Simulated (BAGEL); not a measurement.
# HF/6-31G(d) (density fitting with qzvpp-jkfit, spherical functions) run of CH3LiO (SMILES [Li][O]C)

What is the vertical ionisation energy of CH3LiO at HF/6-31G* (density fitting with qzvpp-jkfit, spherical functions)? 

Program for the calculation: BAGEL 1.2.2.

26 further runs of the same task are left out: 4 that didn't finish, 22 set aside as unsound or not needed.

### Step 1. Starting point

CH3LiO has 6 atoms, charge 0, and is taken as a singlet. SMILES: `[Li][O]C`. The coordinates come from a PBE0-D4/def2-TZVP relaxation.

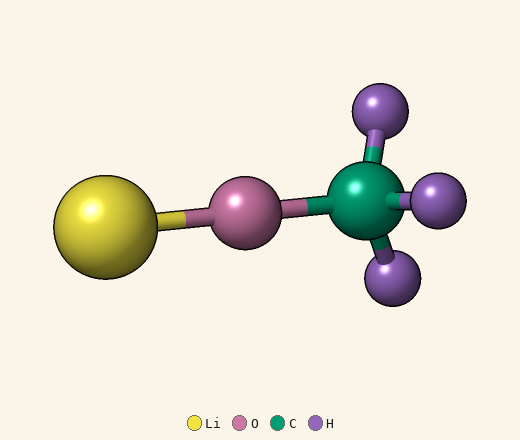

Viewed from a chosen angle; lithium yellow, oxygen pink, carbon teal, hydrogen purple.

### Step 2. The energy at HF/6-31G(d) (density fitting with qzvpp-jkfit, spherical functions)

Input file job.json:

```json
{ "bagel" : [

{
  "title" : "molecule",
  "basis" : "6-31gs.json",
  "df_basis" : "qzvpp-jkfit",
  "angstrom" : true,
  "geometry" : [
    { "atom" : "Li", "xyz" : [   -1.839400,   -1.015400,   -1.240600 ] },
    { "atom" : "O", "xyz" : [   -0.645300,   -0.365700,   -0.443200 ] },
    { "atom" : "C", "xyz" : [    0.389500,    0.197500,    0.247700 ] },
    { "atom" : "H", "xyz" : [    1.028500,   -0.554300,    0.746000 ] },
    { "atom" : "H", "xyz" : [    1.061700,    0.790000,   -0.399500 ] },
    { "atom" : "H", "xyz" : [    0.047100,    0.884000,    1.043500 ] }
  ]
},
{ "title" : "hf" },
{ "title" : "print", "file" : "orbitals.molden", "orbitals" : true }

]}
```

The basis set 6-31G* is read from a file made from the Basis Set Exchange's data (not shown).

Started as:

```console
$ BAGEL_NUM_THREADS=1 BAGEL job.json > job.out
```

The log of the run:

```text
* using 1 threads per process

  ===============================================================
  ===============================================================

  *** Geometry ***

  { "atom" : "Li", "xyz" : [     -3.475962,     -1.918828,     -2.344394 ] },
  { "atom" : "O", "xyz" : [     -1.219440,     -0.691073,     -0.837527 ] },
  { "atom" : "C", "xyz" : [      0.736048,      0.373221,      0.468085 ] },
  { "atom" : "H", "xyz" : [      1.943583,     -1.047475,      1.409736 ] },
  { "atom" : "H", "xyz" : [      2.006322,      1.492884,     -0.754946 ] },
  { "atom" : "H", "xyz" : [      0.089006,      1.670518,      1.971929 ] },

  Number of auxiliary basis functions:      257

  Since a DF basis is specified, we compute 2- and 3-index integrals:
    o Being stored without compression. Storage requirement is 0.005 GB

  Number of basis functions:       48
  Number of electrons      :       20

    * METHOD: MOLECULE                             0.05

  *** RHF ***

  === Nuclear Repulsion ===
    46.9230743400

      * DIIS with orbital gradients will be used.

  === RHF iteration (6-31gs.json) ===
      0       -121.69059308          0.03705411           0.01
      1       -121.78258911          0.03246214           0.01
      2       -121.92948135          0.00189151           0.01
      3       -121.93029731          0.00030540           0.01
      4       -121.93032171          0.00008478           0.01
      5       -121.93032351          0.00003034           0.01
      6       -121.93032384          0.00000684           0.01
      7       -121.93032386          0.00000159           0.01
      8       -121.93032386          0.00000063           0.01
      9       -121.93032386          0.00000014           0.01
     10       -121.93032386          0.00000002           0.01
     11       -121.93032386          0.00000001           0.01
    * SCF iteration converged.

    * Permanent dipole moment:
           (    1.537508,     0.836511,     1.026756) a.u.

    * METHOD: HF                                   0.16

    * METHOD: PRINT                                0.00

  ===============================================================
```

Wall time 0.58 s (1 thread of Intel Xeon 6975P-C (Granite Rapids), shared host); peak memory 0.079 GiB.

### Step 3. The doublet cation, same level

Input file calc.json:

```json
{ "bagel" : [

{
  "title" : "molecule",
  "basis" : "6-31gs.json",
  "df_basis" : "qzvpp-jkfit",
  "angstrom" : true,
  "geometry" : [
    { "atom" : "Li", "xyz" : [   -1.839400,   -1.015400,   -1.240600 ] },
    { "atom" : "O", "xyz" : [   -0.645300,   -0.365700,   -0.443200 ] },
    { "atom" : "C", "xyz" : [    0.389500,    0.197500,    0.247700 ] },
    { "atom" : "H", "xyz" : [    1.028500,   -0.554300,    0.746000 ] },
    { "atom" : "H", "xyz" : [    1.061700,    0.790000,   -0.399500 ] },
    { "atom" : "H", "xyz" : [    0.047100,    0.884000,    1.043500 ] }
  ]
},
{ "title" : "uhf", "charge" : 1, "nopen" : 1 },
{ "title" : "print", "file" : "orbitals.molden", "orbitals" : true }

]}
```

The basis set 6-31G* is read from a file made from the Basis Set Exchange's data (not shown).

Started as:

```console
$ BAGEL_NUM_THREADS=1 BAGEL calc.json > calc.out
```

The log of the run:

```text
* using 1 threads per process

  ===============================================================
  ===============================================================

  *** Geometry ***

  { "atom" : "Li", "xyz" : [     -3.475962,     -1.918828,     -2.344394 ] },
  { "atom" : "O", "xyz" : [     -1.219440,     -0.691073,     -0.837527 ] },
  { "atom" : "C", "xyz" : [      0.736048,      0.373221,      0.468085 ] },
  { "atom" : "H", "xyz" : [      1.943583,     -1.047475,      1.409736 ] },
  { "atom" : "H", "xyz" : [      2.006322,      1.492884,     -0.754946 ] },
  { "atom" : "H", "xyz" : [      0.089006,      1.670518,      1.971929 ] },

  Number of auxiliary basis functions:      257

  Since a DF basis is specified, we compute 2- and 3-index integrals:
    o Being stored without compression. Storage requirement is 0.005 GB

  Number of basis functions:       48
  Number of electrons      :       20

    * METHOD: MOLECULE                             0.07

  *** Open-shell HF ***

  === Nuclear Repulsion ===
    46.9230743400

      * DIIS with orbital gradients will be used.

  === UHF iteration (6-31gs.json) ===
      0       -121.43666104          0.06460574           0.01
      1       -121.53959041          0.05568816           0.02
      2       -121.60796415          0.03700953           0.01
      3       -121.67128995          0.00691488           0.01
      4       -121.68357000          0.00296356           0.01
      5       -121.68614241          0.00064528           0.02
      6       -121.68620517          0.00012460           0.02
      7       -121.68622271          0.00005270           0.01
      8       -121.68622904          0.00003236           0.02
      9       -121.68623077          0.00001293           0.01
     10       -121.68623193          0.00000634           0.01
     11       -121.68623210          0.00000294           0.02
     12       -121.68623211          0.00000153           0.02
     13       -121.68623211          0.00000092           0.01
     14       -121.68623211          0.00000045           0.01
     15       -121.68623211          0.00000020           0.02
     16       -121.68623211          0.00000009           0.01
     17       -121.68623211          0.00000004           0.01
     18       -121.68623211          0.00000002           0.02
     19       -121.68623211          0.00000001           0.01
     20       -121.68623211          0.00000001           0.01
    * SCF iteration converged.

    * S^2 (UHF) is 0.7597

    * Permanent dipole moment:
           (    1.715413,     0.975565,     1.101370) a.u.

    * METHOD: UHF                                  0.40

    * METHOD: PRINT                                0.00

  ===============================================================
```

It took 0.85 s on 1 thread of Intel Xeon 6975P-C (Granite Rapids), shared host; peak memory 0.079 GiB.

### Step 4. What came out

At HF/6-31G* (density fitting with qzvpp-jkfit, spherical functions):

| quantity | value |
| --- | --- |
| singlet CH3LiO: total energy | -121.93032 Eh |
| singlet CH3LiO: dipole moment | 5.16 D |
| singlet CH3LiO: HOMO energy | -9.23 eV |
| singlet CH3LiO: LUMO energy | 0.33 eV |
| singlet CH3LiO: HOMO–LUMO gap | 9.56 eV |
| doublet cation: total energy | -121.68623 Eh |
| doublet cation: ⟨S²⟩ | 0.760 |
| vertical ionisation energy (to the doublet cation) | 6.642 eV |

What this shows: Removing an electron at fixed nuclei costs 6.64 eV (153 kcal/mol). The negative HOMO energy of the first species, 9.23 eV, lies 2.59 eV above that difference.
